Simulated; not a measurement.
# P on the Se site in CdSe: how the atoms around it move

P on the Se site in CdSe, a crystal with space group P6₃mc: charge state −1, in a supercell of 72 atoms. The atoms were relaxed with PBE.

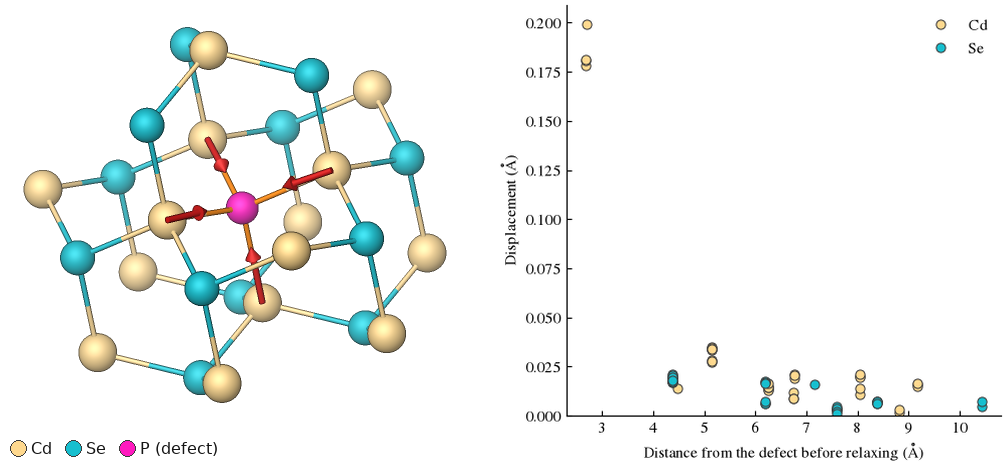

Left: the surroundings of the defect before relaxing, with arrows 8 times as long as the displacements. Right: how far each other atom moves.

The nearest neighbours of the P atom are four Cd. Their distance from it shrinks from 2.68 to 2.50 Å on average. The largest displacement of another atom is 0.20 Å; beyond 6.6 Å, half the shortest distance between a defect and its periodic image, no atom moves by more than 0.03 Å.

Cost of the run (relaxation of atoms, PBE, Cd36PSe35, 72 atoms, charge -1, k-mesh 1×1×1, cutoff 420 eV): 3.5 min of wall time on 4 threads of Arm Neoverse V2, shared host.
